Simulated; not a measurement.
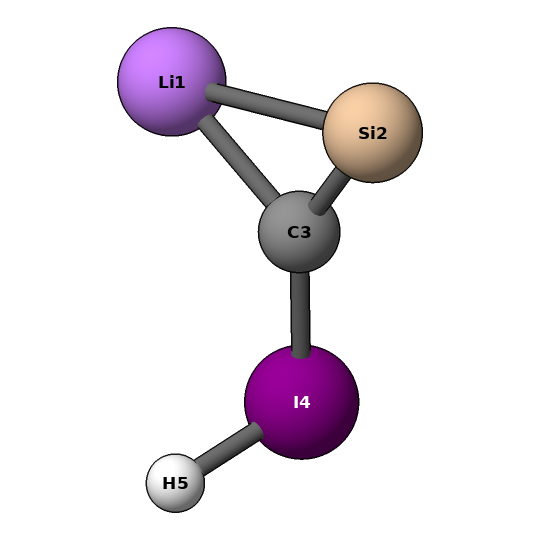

The questions are on Mulliken charges. The species has charge +1 and is a spin singlet. The geometry was computed by an optimisation with PBE0-D4/def2-TZVP. No frequency run is at hand to confirm it as a minimum. Level of theory: RKS PBE0-D4/def2-TZVP, core potentials on I.

Question: Which atom carries the highest charge (most positive or least negative)?

Answer: Li1 (0.84 e).

Question: And the lowest?

Answer: C3 (−0.71 e).

Give the Mulliken charges atom by atom.

| atom | value (e) |
| --- | --- |
| Li1 | 0.84 |
| Si2 | 0.19 |
| C3 | −0.71 |
| I4 | 0.50 |
| H5 | 0.18 |

Mulliken values depend strongly on the basis set and can even reverse the polarity of a bond.

The PBE0-D4/def2-TZVP run behind this (5 atoms in its input) needed 33 s of wall time on 2 threads of Arm Neoverse V1. The host was shared, and the program was a development build.
